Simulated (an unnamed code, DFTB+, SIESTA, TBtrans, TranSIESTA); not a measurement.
**Transport through C chain with one S atom in line**

Which level of theory is enough for the transmission of C chain with one S atom in line? The current runs along the third cell vector; the first and last atoms are layers of the leads.

Program: SIESTA 5.4.2, TranSIESTA 5.4.2, TBtrans 5.4.2, the unnamed code and DFTB+ 25.1 with libNEGF. Level of theory: PBE, numerical atomic orbitals (DZP), PseudoDojo norm-conserving files converted to PSML; other levels are named step by step, in the first sound run; inputs show where later runs differ. Results are calculated unless marked as measured.

## Step 1: Set-up

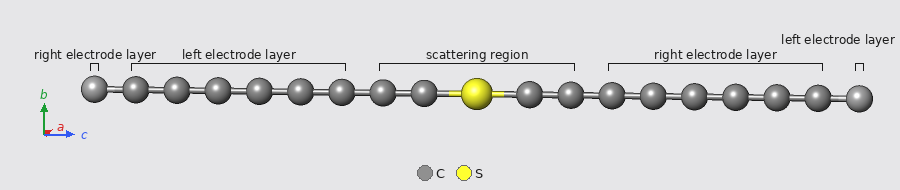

The starting structure, seen from the side, with the c axis across the page (carbon grey, sulfur yellow). Some periodic images of atoms are drawn too.

The cell holds 17 atoms: 16 C and 1 S. Its edges and angles: a = 9.000 Å, b = 9.000 Å, c = 22.475 Å, α = 90.0°, β = 90.0°, γ = 90.0°. Regions: left electrode layer, 6 atoms (6 C); scattering region, 5 atoms (4 C and 1 S); right electrode layer, 6 atoms (6 C). Vacuum lies along a and b. The structure's axis is c.

Coordinates:

```xyz
17
Lattice="9.0000 0.0000 0.0000 0.0000 9.0000 0.0000 0.0000 0.0000 22.4746" Properties=species:S:1:pos:R:3
C     4.5000    4.5000    0.6400
C     4.5000    4.5000    1.9200
C     4.5000    4.5000    3.2000
C     4.5000    4.5000    4.4800
C     4.5000    4.5000    5.7600
C     4.5000    4.5000    7.0400
C     4.5000    4.5000    8.3200
C     4.5000    4.5000    9.6000
S     4.5000    4.5000   11.2373
C     4.5000    4.5000   12.8746
C     4.5000    4.5000   14.1546
C     4.5000    4.5000   15.4346
C     4.5000    4.5000   16.7146
C     4.5000    4.5000   17.9946
C     4.5000    4.5000   19.2746
C     4.5000    4.5000   20.5546
C     4.5000    4.5000   21.8346
```

## Step 2: Bulk run of the lead

The half-infinite leads enter through self-energies, which come from the Hamiltonian of one bulk principal layer. This run also gives the lead's Fermi level, to which the junction is matched.

Contents of ELEC.fdf:

```
SystemLabel ELEC
NumberOfAtoms 6
NumberOfSpecies 2
%block ChemicalSpeciesLabel
  1 6 C
  2 16 S
%endblock ChemicalSpeciesLabel
LatticeConstant 1.0 Ang
%block LatticeVectors
  9.000000 0.000000 0.000000
  0.000000 9.000000 0.000000
  0.000000 0.000000 7.680000
%endblock LatticeVectors
AtomicCoordinatesFormat Ang
%block AtomicCoordinatesAndAtomicSpecies
  4.500000 4.500000 0.640000 1
  4.500000 4.500000 1.920000 1
  4.500000 4.500000 3.200000 1
  4.500000 4.500000 4.480000 1
  4.500000 4.500000 5.760000 1
  4.500000 4.500000 7.040000 1
%endblock AtomicCoordinatesAndAtomicSpecies
XC.Functional GGA
XC.Authors PBE
PAO.BasisSize DZP
PAO.EnergyShift 0.01 Ry
PAO.SplitNorm 0.15
Mesh.Cutoff 250 Ry
ElectronicTemperature 300 K
Spin non-polarized
MaxSCFIterations 200
SCF.MustConverge true
SCF.DM.Tolerance 0.0001
SCF.H.Tolerance 0.001 eV
SCF.Mixer.Method Pulay
SCF.Mixer.Weight 0.1
SCF.Mixer.History 10
WriteMullikenPop 1
%block kgrid.MonkhorstPack
  1 0 0 0.0
  0 1 0 0.0
  0 0 40 0.0
%endblock kgrid.MonkhorstPack
Diag.ParallelOverK true
TS.HS.Save true
```

Launch:

```sh
$ OMP_NUM_THREADS=1 siesta ELEC.fdf > dzp.lead.out
```

Log:

```text
[set-up: chosen lines alone; mixer, timer, moment and ruler lines and repeats of a warning are left out throughout]
                           *  WELCOME TO SIESTA  *
reinit: Reading from file ELEC.fdf
reinit: System Label: ELEC
%block PAO.Basis                 # Define Basis set
# WARNING: This information might be incomplete!
C                     2                    # Species label, number of l-shells
 n=2   0   2                         # n, l, Nzeta
   4.484      3.048
   1.000      1.000
 n=2   1   2 P   1                   # n, l, Nzeta, Polarization, NzetaPol
   5.436      3.692
   1.000      1.000
S                     2                    # Species label, number of l-shells
 n=3   0   2                         # n, l, Nzeta
   4.449      3.085
   1.000      1.000
 n=3   1   2 P   1                   # n, l, Nzeta, Polarization, NzetaPol
   5.501      3.851
   1.000      1.000
%endblock PAO.Basis
siesta: System type = chain
initatomlists: Number of atoms, orbitals, and projectors:      6    78    48
redata: Spin configuration                          = none
redata: Mesh Cutoff                                 =   250.0000 Ry
redata: Max. number of SCF Iter                     =      200
Total number of electrons:    24.000000
siesta: k-grid: Number of k-points = 21
Attempting to read DM from file... Failed...
InitMesh: MESH = 90 x 90 x 80 = 648000
InitMesh: Mesh cutoff (required, used) =   250.000   276.377 Ry
[...]
iscf     Eharris(eV)        E_KS(eV)     FreeEng(eV)     dDmax    Ef(eV) dHmax(eV)
   scf:    1     -981.217886     -973.692770     -973.696456  1.930711 -6.344986  3.798724
   scf:    2     -973.997894     -973.847388     -973.851073  0.010753 -6.104894  3.228703
   scf:    3     -974.534854     -974.262692     -974.266372  0.067567 -4.781435  0.081723
   scf:    4     -974.115567     -974.200288     -974.203971  0.031432 -5.430322  1.277838
   scf:    5     -974.304626     -974.263118     -974.266799  0.028417 -4.857191  0.020149
mix: Pulay -- inversion failed, > SVD [rank/size] 2 / 4
   scf:    6     -974.263139     -974.263131     -974.266812  0.000474 -4.847671  0.000454
   scf:    7     -974.263132     -974.263132     -974.266812  0.000014 -4.847716  0.000461
SCF Convergence by DM+H criterion
max |DM_out - DM_in|         :     0.0000137065
max |H_out - H_in|      (eV) :     0.0004613547
SCF cycle converged after 7 iterations
[...]
siesta: E_KS(eV) =             -974.2631
[...]
Max    0.004784    constrained
[...]
siesta: Final energy (eV):
siesta:  Band Struct. =    -314.905693
siesta:       Kinetic =     656.701595
siesta:       Hartree =    1279.621926
siesta:         Edftu =       0.000000
siesta:       Eso     =       0.000000
siesta:    Ext. field =       0.000000
siesta:         Exch. =    -314.770114
siesta:         Corr. =     -28.551768
siesta:     Bulk bias =       0.000000
siesta:   Exch.-corr. =    -343.321882
siesta:  Ion-electron =   -3157.293406
siesta:       Ion-ion =     590.028636
siesta:       Ekinion =       0.000000
siesta: D3 dispersion =       0.000000
siesta:         Total =    -974.263132
siesta:         Fermi =      -4.847716
[...]
WARNING: BASIS_ENTHALPY and BASIS_HARRIS_ENTHALPY files are deprecated. They will be removed in future releases.
[...]
Mulliken Atomic Populations:
Atom #   charge [q] valence [e]  Species
     1     0.000024    3.999976  C
     2    -0.000048    4.000048  C
     3     0.000024    3.999976  C
     4     0.000024    3.999976  C
     5    -0.000048    4.000048  C
     6     0.000024    3.999976  C
--------------------
 Total    -0.000000
[...]
InitMesh               1       0.038       0.038     0.30
[...]
Job completed
Job completed
```

The job ended after 13 s (1 MPI rank of Intel Xeon Platinum 8259CL at 2.50GHz (Skylake/Cascade Lake), shared host; peak memory 0.26 GiB).

Numbers from this step:

```yaml
free_energy: -974.2668 eV
fermi_energy: -4.848 eV
orbitals: 78
largest_coupling_past_the_next_principal_layer: 0 eV
```

SIESTA lists orbital radii in bohr. The longest on the lead's atoms, 5.44 bohr, is 2.88 Å, so two such orbitals overlap up to 5.75 Å; the nearest atoms of layers two apart are 8.96 Å apart. The projectors of the pseudopotentials let the Hamiltonian reach a little farther than the overlap.

A principal layer may touch only the next one. The stored Hamiltonian has no element past the next layer.

## Step 3: The junction at zero bias, case PBE, DZP

This step: PBE, numerical atomic orbitals (DZP), PseudoDojo norm-conserving files converted to PSML; open system by non-equilibrium Green functions (TranSIESTA 5.4.2).

The scattering region is made self-consistent with the leads attached; the density comes from a contour in the complex plane, and the charge is free to flow in or out.

Contents of DEV.fdf:

```
SystemLabel DEV
NumberOfAtoms 17
NumberOfSpecies 2
%block ChemicalSpeciesLabel
  1 6 C
  2 16 S
%endblock ChemicalSpeciesLabel
LatticeConstant 1.0 Ang
%block LatticeVectors
  9.000000 0.000000 0.000000
  0.000000 9.000000 0.000000
  0.000000 0.000000 22.474600
%endblock LatticeVectors
AtomicCoordinatesFormat Ang
%block AtomicCoordinatesAndAtomicSpecies
  4.500000 4.500000 0.640000 1
  4.500000 4.500000 1.920000 1
  4.500000 4.500000 3.200000 1
  4.500000 4.500000 4.480000 1
  4.500000 4.500000 5.760000 1
  4.500000 4.500000 7.040000 1
  4.500000 4.500000 8.320000 1
  4.500000 4.500000 9.600000 1
  4.500000 4.500000 11.237300 2
  4.500000 4.500000 12.874600 1
  4.500000 4.500000 14.154600 1
  4.500000 4.500000 15.434600 1
  4.500000 4.500000 16.714600 1
  4.500000 4.500000 17.994600 1
  4.500000 4.500000 19.274600 1
  4.500000 4.500000 20.554600 1
  4.500000 4.500000 21.834600 1
%endblock AtomicCoordinatesAndAtomicSpecies
XC.Functional GGA
XC.Authors PBE
PAO.BasisSize DZP
PAO.EnergyShift 0.01 Ry
PAO.SplitNorm 0.15
Mesh.Cutoff 250 Ry
ElectronicTemperature 300 K
Spin non-polarized
MaxSCFIterations 200
SCF.MustConverge true
SCF.DM.Tolerance 0.002
SCF.H.Tolerance 0.03 eV
TS.SCF.DM.Tolerance 0.0001
TS.SCF.H.Tolerance 2.205e-04 Ry
SCF.Mixer.Method Pulay
SCF.Mixer.Weight 0.1
SCF.Mixer.History 10
WriteMullikenPop 1
%block kgrid.MonkhorstPack
  1 0 0 0.0
  0 1 0 0.0
  0 0 7 0.0
%endblock kgrid.MonkhorstPack
%block TS.Elecs
  Left
  Right
%endblock TS.Elecs
%block TS.Elec.Left
  HS ELEC.TSHS
  chemical-potential Left
  semi-inf-direction -A3
  electrode-position 1
  bulk true
  Eta 0.0001 eV
  Out-of-core true
  tbt.Out-of-core false
%endblock TS.Elec.Left
%block TS.Elec.Right
  HS ELEC.TSHS
  chemical-potential Right
  semi-inf-direction +A3
  electrode-position end -1
  bulk true
  Eta 0.0001 eV
  Out-of-core true
  tbt.Out-of-core false
%endblock TS.Elec.Right
%block TS.ChemPots
  Left
  Right
%endblock TS.ChemPots
%block TS.ChemPot.Left
  mu V/2
  contour.eq
    begin
      C-Left
      T-Left
    end
%endblock TS.ChemPot.Left
%block TS.Contour.C-Left
  part circle
  from -40.0 eV + V/2 to -10 kT + V/2
  points 25
  method g-legendre
%endblock TS.Contour.C-Left
%block TS.Contour.T-Left
  part tail
  from prev to inf
  points 10
  method g-fermi
%endblock TS.Contour.T-Left
%block TS.ChemPot.Right
  mu -V/2
  contour.eq
    begin
      C-Right
      T-Right
    end
%endblock TS.ChemPot.Right
%block TS.Contour.C-Right
  part circle
  from -40.0 eV - V/2 to -10 kT - V/2
  points 25
  method g-legendre
%endblock TS.Contour.C-Right
%block TS.Contour.T-Right
  part tail
  from prev to inf
  points 10
  method g-fermi
%endblock TS.Contour.T-Right
TS.Elecs.Neglect.Principal true
TS.Contours.Eq.Pole 2.5 eV
%block TS.Contours.nEq
  neq
%endblock TS.Contours.nEq
%block TS.Contour.nEq.neq
  part line
  from -|V|/2 - 5 kT to |V|/2 + 5 kT
  delta 0.02 eV
  method mid-rule
%endblock TS.Contour.nEq.neq
Diag.ParallelOverK true
SaveElectrostaticPotential true
DM.UseSaveDM true
SolutionMethod transiesta
TS.Voltage 0 eV
TS.SCF.dQ.Converge false
TS.Contours.nEq.Eta 0.005 eV
```

Launch:

```sh
$ OMP_NUM_THREADS=1 siesta DEV.fdf > dzp.scf0.out
```

Log:

```text
[set-up: chosen lines alone; mixer, timer, moment and ruler lines and repeats of a warning are left out throughout]
                           *  WELCOME TO SIESTA  *
reinit: Reading from file DEV.fdf
reinit: System Label: DEV
# WARNING: This information might be incomplete!
siesta: System type = chain
initatomlists: Number of atoms, orbitals, and projectors:     17   221   146
redata: Spin configuration                          = none
redata: Mesh Cutoff                                 =   250.0000 Ry
redata: Max. number of SCF Iter                     =      200
Total number of electrons:    70.000000
siesta: k-grid: Number of k-points = 4
ts: Voltage                                         =    0.0000 Volts
ts: Electronic temperature                          =  300.000000 K
ts: Solution method                                 =    BTD
ts:           >> Electrodes <<
ts: >> Left
ts:   Semi-infinite direction for electrode         = negative wrt. E3
ts:   Chemical shift                                =    0.000000 eV
ts:   Electronic temperature                        =  300.000000 K
ts:   Bulk H, S in electrode region                 =    T
ts: >> Right
ts:   Semi-infinite direction for electrode         = positive wrt. E3
ts:   Chemical shift                                =    0.000000 eV
ts:   Electronic temperature                        =  300.000000 K
ts:   Bulk H, S in electrode region                 =    T
ts:            >> Residual contour <<
ts:    Number of poles                              =   16
ts:          >> Equilibrium contour <<
 Left principal cell is perfect!
 Right principal cell is perfect!
Attempting to read DM, EDM from TSDE file... Failed...
Attempting to read DM from file... Failed...
transiesta: Initialization run using siesta
InitMesh: MESH = 90 x 90 x 216 = 1749600
InitMesh: Mesh cutoff (required, used) =   250.000   255.285 Ry
[...]
iscf     Eharris(eV)        E_KS(eV)     FreeEng(eV)     dDmax    Ef(eV) dHmax(eV)
   scf:    1    -2861.056894    -2877.614113    -2877.614715  1.937070 -5.800842 21.430628
   scf:    2    -2885.518877    -2890.702395    -2890.755190  0.311985 -6.215560  8.807685
   scf:    3    -2888.024244    -2891.089902    -2891.103241  0.295775 -5.887629  5.388310
   scf:    4    -2810.919291    -2868.689773    -2868.706403  0.654712 -5.785996 29.567143
   scf:    5    -2860.209520    -2864.525809    -2864.542440  0.017361 -5.812969 32.014333
   scf:    6    -2825.948687    -2846.248079    -2846.264721  0.069341 -5.956442 41.074538
   scf:    7    -2861.669036    -2889.936456    -2889.936704  0.578398 -4.510096 10.924874
   scf:    8    -2892.369095    -2891.220651    -2891.221096  0.016292 -4.597690  8.560391
   scf:    9    -2894.140120    -2893.274345    -2893.316653  0.119732 -4.833775  2.112990
   scf:   10    -2888.436648    -2892.048966    -2892.090632  0.268411 -4.962867  6.588578
   scf:   11    -2885.975310    -2891.886803    -2891.892678  0.390204 -4.717568  7.125749
   scf:   12    -2892.616439    -2893.353542    -2893.406519  0.234986 -4.891154  1.405879
   scf:   13    -2893.353940    -2893.353785    -2893.406826  0.003173 -4.889783  1.390868
   scf:   14    -2893.410399    -2893.384597    -2893.437257  0.013070 -4.885818  0.992768
   scf:   15    -2893.234044    -2893.379944    -2893.427551  0.068001 -4.863575  1.128226
   scf:   16    -2893.161866    -2893.362700    -2893.415660  0.077344 -4.889930  1.284294
   scf:   17    -2893.411166    -2893.417527    -2893.468232  0.044674 -4.875207  0.109128
   scf:   18    -2893.412763    -2893.416367    -2893.467707  0.008975 -4.878365  0.169480
   scf:   19    -2893.418127    -2893.417498    -2893.468563  0.004076 -4.877001  0.042810
   scf:   20    -2893.417743    -2893.417647    -2893.468621  0.001296 -4.876561  0.002068
SCF Convergence by DM+H criterion
max |DM_out - DM_in|         :     0.0012955662
max |H_out - H_in|      (eV) :     0.0020679408
SCF cycle converged after 20 iterations
[...]
*  WELCOME TO TRANSIESTA  *
[...]
transiesta: Charge distribution, target =     70.00000
Total charge                  [Q]  :     70.00000
Device                        [D]  :     20.26743
Left                          [E1] :    22.42620
Left                 / device [C1] :     1.63131
Right                         [E2] :    22.42620
Right                / device [C2] :     1.63131
Other                         [O]  :      1.61756
Excess charge                [dQ]  :  1.42109E-14
ts-q:         D        E1        C1        E2        C2         dQ
ts-q:    20.363    22.426     1.593    22.426     1.593  0.193E-01
[...]
iscf     Eharris(eV)        E_KS(eV)     FreeEng(eV)     dDmax    Ef(eV) dHmax(eV)
ts-scf:    1    -4124.482213    -4123.807758    -4123.807758  0.131632 -4.876561  0.624982
ts-q:    20.344    22.426     1.591    22.426     1.591 -0.402E-02
ts-scf:    2    -4118.918049    -4121.454963    -4121.454963  0.097961 -4.876561  1.261167
ts-q:    19.942    22.426     1.608    22.426     1.608 -0.373E+00
ts-scf:    3    -4118.028466    -4120.261925    -4120.261925  0.152652 -4.876561  3.649815
ts-q:    20.285    22.426     1.624    22.426     1.624  0.317E-02
ts-scf:    4    -4126.481099    -4123.555313    -4123.555313  0.105221 -4.876561  0.110554
ts-q:    20.244    22.426     1.624    22.426     1.624 -0.386E-01
ts-scf:    5    -4122.543019    -4123.054920    -4123.054920  0.016501 -4.876561  0.310607
ts-q:    20.307    22.426     1.626    22.426     1.626  0.285E-01
ts-scf:    6    -4123.792354    -4123.429191    -4123.429191  0.019917 -4.876561  0.349651
ts-q:    20.202    22.426     1.626    22.426     1.626 -0.759E-01
ts-scf:    7    -4122.211693    -4122.854354    -4122.854354  0.035174 -4.876561  0.812331
ts-q:    20.298    22.426     1.626    22.426     1.626  0.201E-01
ts-scf:    8    -4123.889099    -4123.386164    -4123.386164  0.032315 -4.876561  0.258205
ts-q:    20.278    22.426     1.625    22.426     1.625 -0.199E-02
ts-scf:    9    -4123.154896    -4123.272717    -4123.272717  0.008105 -4.876561  0.021750
ts-q:    20.271    22.426     1.626    22.426     1.626 -0.763E-02
ts-scf:   10    -4123.198946    -4123.236217    -4123.236217  0.002392 -4.876561  0.054141
ts-q:    20.271    22.426     1.626    22.426     1.626 -0.753E-02
ts-scf:   11    -4123.238441    -4123.237324    -4123.237324  0.000221 -4.876561  0.052866
ts-q:    20.275    22.426     1.626    22.426     1.626 -0.356E-02
ts-scf:   12    -4123.301506    -4123.269221    -4123.269221  0.001201 -4.876561  0.013498
ts-q:    20.276    22.426     1.626    22.426     1.626 -0.265E-02
ts-scf:   13    -4123.262708    -4123.265920    -4123.265920  0.000533 -4.876561  0.002782
ts-q:    20.275    22.426     1.626    22.426     1.626 -0.295E-02
ts-scf:   14    -4123.264131    -4123.265042    -4123.265042  0.000124 -4.876561  0.001160
ts-q:    20.275    22.426     1.626    22.426     1.626 -0.286E-02
ts-scf:   15    -4123.265540    -4123.265286    -4123.265286  0.000038 -4.876561  0.000072
SCF Convergence by DM+H criterion
max |DM_out - DM_in|         :     0.0000381142
max |H_out - H_in|      (eV) :     0.0000717822
     Q(TS) - Q(dev)          :    -0.0028589832
SCF cycle converged after 15 iterations
[...]
siesta: E_KS(eV) =            -2893.6102
[...]
Max    1.546625    constrained
[...]
Max    1.546625    constrained
[...]
transiesta: Charge distribution, target =     70.00000
Total charge                  [Q]  :     69.99714
Device                        [D]  :     20.27541
Left                          [E1] :    22.42620
Left                 / device [C1] :     1.62589
Right                         [E2] :    22.42620
Right                / device [C2] :     1.62589
Other                         [O]  :      1.61756
Excess charge                [dQ]  : -2.85898E-03
[...]
siesta: Final energy (eV):
siesta:  Band Struct. =    -913.206983
siesta:       Kinetic =    1858.803361
siesta:       Hartree =    3653.058772
siesta:         Edftu =       0.000000
siesta:       Eso     =       0.000000
siesta:    Ext. field =       0.000000
siesta:         Exch. =    -916.881517
siesta:         Corr. =     -83.831374
siesta:     Bulk bias =       0.000000
siesta:   Exch.-corr. =   -1000.712891
siesta:  Ion-electron =   -9000.907382
siesta:       Ion-ion =    1596.147988
siesta:       Ekinion =       0.000000
siesta: D3 dispersion =       0.000000
siesta:         Total =   -2893.610152
ts:         E-dN  =       0.000000
ts:     Band Stru =    -313.524582
ts:       Kinetic =     567.398840
ts:      Ion-elec =   -8939.157996
ts:         Total =   -4123.265286
siesta:         Fermi =      -4.876561
siesta: Atomic forces (eV/Ang):
siesta:      1    0.000000    0.000000    0.756914
siesta:      2    0.000000    0.000000   -0.786680
siesta:      3    0.000000   -0.000000    0.862986
siesta:      4   -0.000000   -0.000000   -0.937172
siesta:      5   -0.000000    0.000000    1.003596
siesta:      6   -0.000000    0.000000   -1.153446
siesta:      7    0.000000   -0.000000    1.546625
siesta:      8    0.000000   -0.000000    0.970426
siesta:      9   -0.000000    0.000000    0.000000
siesta:     10   -0.000000    0.000000   -0.970426
siesta:     11    0.000000    0.000000   -1.546625
siesta:     12    0.000000   -0.000000    1.153446
siesta:     13    0.000000    0.000000   -1.003596
siesta:     14    0.000000   -0.000000    0.937172
siesta:     15   -0.000000    0.000000   -0.862986
siesta:     16    0.000000   -0.000000    0.786680
siesta:     17   -0.000000   -0.000000   -0.756914
siesta: ----------------------------------------
siesta:    Tot    0.000000    0.000000   -0.000000
[...]
WARNING: BASIS_ENTHALPY and BASIS_HARRIS_ENTHALPY files are deprecated. They will be removed in future releases.
[...]
Mulliken Atomic Populations:
Atom #   charge [q] valence [e]  Species
     1    -0.001032    4.001032  C
     2    -0.001673    4.001673  C
     3    -0.003432    4.003432  C
     4    -0.000872    4.000872  C
     5    -0.008800    4.008800  C
     6    -0.032109    4.032109  C
     7    -0.043610    4.043610  C
     8    -0.019758    4.019758  C
     9     0.225433    5.774567  S
    10    -0.019758    4.019758  C
    11    -0.043610    4.043610  C
    12    -0.032109    4.032109  C
    13    -0.008800    4.008800  C
    14    -0.000872    4.000872  C
    15    -0.003432    4.003432  C
    16    -0.001673    4.001673  C
    17    -0.001032    4.001032  C
--------------------
 Total     0.002859
[...]
dhscf: Vacuum level (max, mean) =   -0.102515   -0.175516 eV
[...]
InitMesh               1       0.040       0.040     0.04
[...]
Job completed
Job completed
```

The job ended after 1.7 min (1 MPI rank; peak memory 0.42 GiB).

Numbers from this step:

```
orbitals                         : 221
excess charge of the open region : -0.00286 e
```

The open region is not held to a fixed charge; it ends 0.0029 electron under neutrality, which is small.

(Continued in part 2 of 6.)

[Logs are printed without paths, hosts, clocks, repeated set-up lines and the standing remarks that a program may print on its own settings, such as how far it seeks lower states.]

[Hosts, paths, dates, database ids (printed as entryN), source tags and the programs' standing remarks are cut or masked in the printed files.]

[The hand estimate by Mott's formula is printed only where it lies within 25 % of the full integral.]
